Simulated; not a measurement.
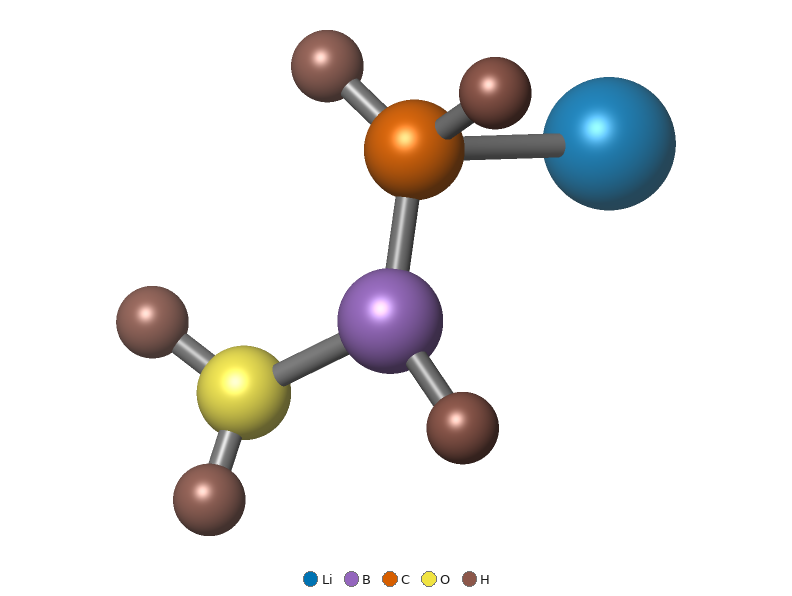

Charge +1, singlet. The computed structure is the end point of a PBE0-D4/def2-TZVP optimisation. No frequency run is at hand to confirm it as a minimum. Level of theory: RKS PBE0-D4/def2-TZVPP.

> Estimate the LUMO energy (Kohn–Sham orbital).

−4.74 eV.

> What is the dispersion correction?

−7.9 kJ/mol.

> What is the HOMO energy (Kohn–Sham orbital)?

−11.13 eV.

Cost: the PBE0-D4/def2-TZVPP run behind this (9 atoms in its input) took 1.8 s (wall time) on 2 threads of Arm Neoverse V2. The host was shared, so the time is rough. The program was a development build.
